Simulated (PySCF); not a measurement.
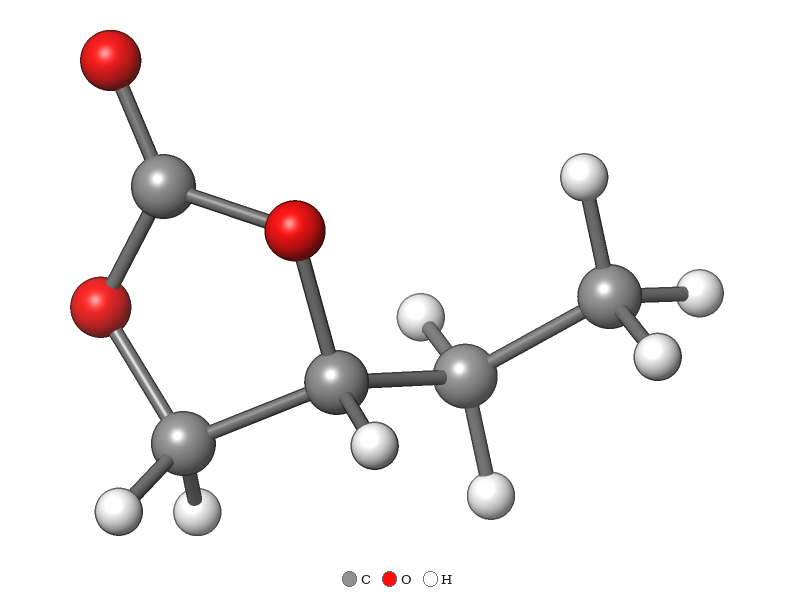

Every bond is drawn as one stick, whatever its order.

> What is the molecular formula?

C₅H₈O₃, 16 atoms: 5 carbon, 8 hydrogen and 3 oxygen.

> Give the symmetry (Schoenflies symbol).

C1.

The parts below concern this one geometry. Atoms keep their numbers from picture to picture. The computed structure is the end point of a PBE0-D3(BJ)/def2-SVP optimisation. No frequency run is at hand to confirm it as a minimum.

### Geometry

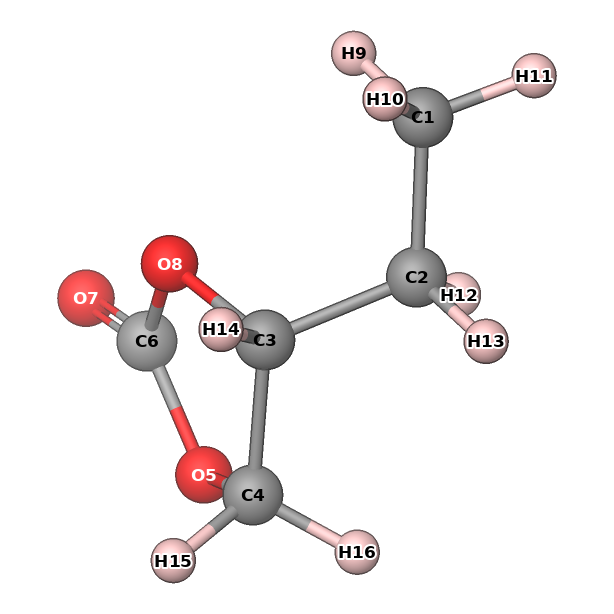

O5 lies behind C4. The molecule seen a little off the C4–O5 bond, C4 in front. Depth is shown by fading: the farther an atom, the more it takes the colour of the background. No frequency run is at hand to confirm it as a minimum.

> What is the torsion angle C3–C4–O5–C6? The sign is positive where the front bond must turn clockwise to cover the back bond.

−18°, synperiplanar.

### Bond orders

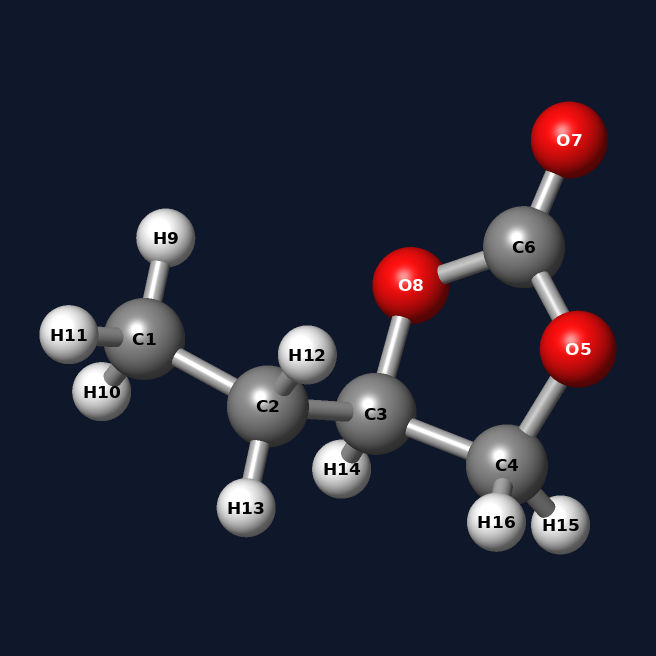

Every bond is drawn as one stick. No frequency run is at hand to confirm it as a minimum. Method: PBE0/pcSseg-1 in methanol (IEF-PCM) (PySCF 2.14.0).

> Which bond between heavy atoms has the highest Mayer bond order?

C6–O7, 2.01, at a length of 1.186 Å.

List the Mayer bond orders of C1–C2, C2–C3, C3–C4, C3–O8, C4–O5, O5–C6, C6–O7, C6–O8 (bonds between heavy atoms, one of each equivalent set).

```json
{"bond": "C1–C2", "Mayer order": "1.06", "length (Å)": "1.518"}
{"bond": "C2–C3", "Mayer order": "0.99", "length (Å)": "1.518"}
{"bond": "C3–C4", "Mayer order": "1.02", "length (Å)": "1.532"}
{"bond": "C3–O8", "Mayer order": "0.83", "length (Å)": "1.426"}
{"bond": "C4–O5", "Mayer order": "0.85", "length (Å)": "1.413"}
{"bond": "O5–C6", "Mayer order": "1.08", "length (Å)": "1.349"}
{"bond": "C6–O7", "Mayer order": "2.01", "length (Å)": "1.186"}
{"bond": "C6–O8", "Mayer order": "1.09", "length (Å)": "1.348"}
```

### Ring current

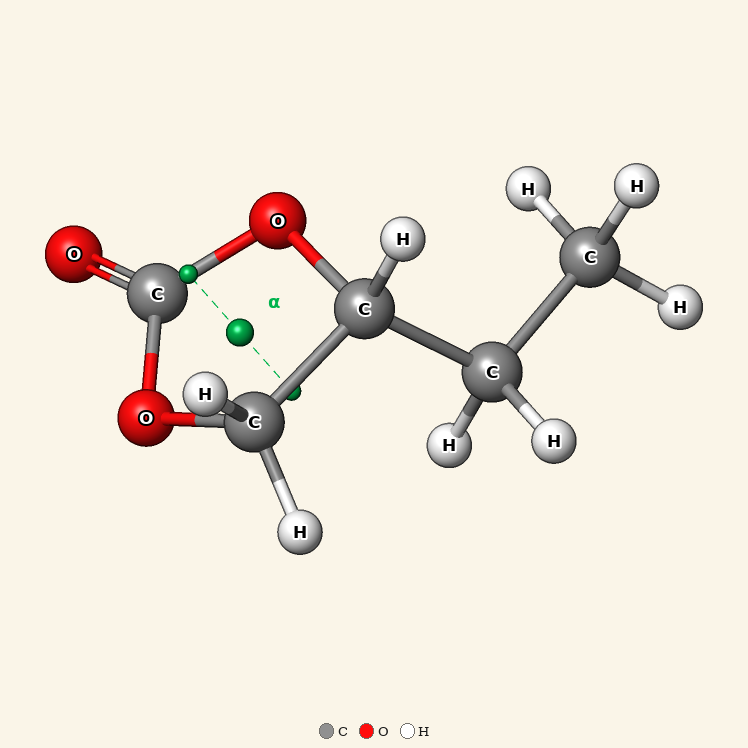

The small points mark where nucleus-independent chemical shifts (NICS) were computed: at the centre of each lettered ring and 1 Å above and below it. No frequency run is at hand to confirm it as a minimum. Method: GIAO PBE0/pcSseg-1 NMR shielding, non-relativistic, IEF-PCM methanol (PySCF 2.14.0).

Give NICS(0), NICS(1) and the out-of-plane component NICS(1)zz for each ring (means of the two sides).

```tsv
ring	members	NICS(0)	NICS(1)	NICS(1)zz
α	C3O2	−7.9	−2.9	−5.1
```

Values in ppm.

> What do the values say about the ring currents?

Ring α: weak, as in a non-aromatic ring. NICS is one index among several.

### Excitation

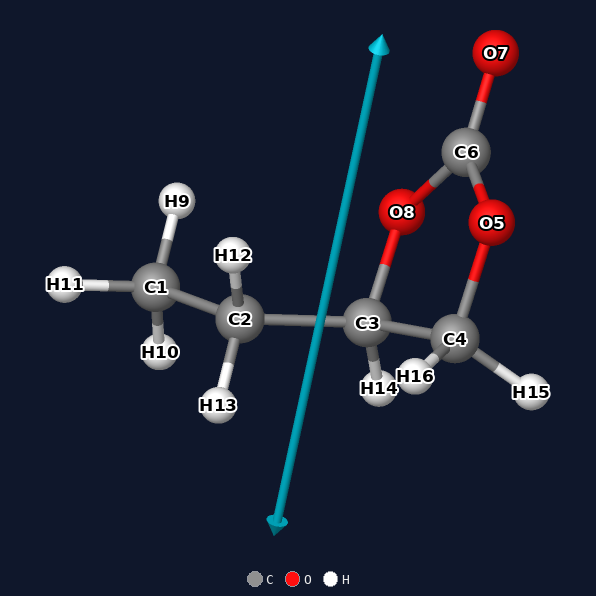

The double arrow shows the direction of the transition dipole to excited singlet state 4 (its length means nothing). No frequency run is at hand to confirm it as a minimum. Properties computed with TDDFT PBE0/def2-SVPD, vertical, gas phase, core orbitals frozen in the response (PySCF 2.14.0).

> Where does the transition lie, and how strong is it?

8.27 eV (150 nm), oscillator strength 0.026, mainly HOMO−2 → LUMO (weight 0.75); transition dipole 0.91 D.

Wall-clock times with 16 atoms in the input: PBE0/pcSseg-1 NMR shielding, 70 s; TDDFT PBE0/def2-SVPD, 2.1 min; PBE0-D3(BJ)/def2-SVP geometry optimisation, 5.6 min. They ran on one thread (processor not recorded). This isn't a like-for-like benchmark.
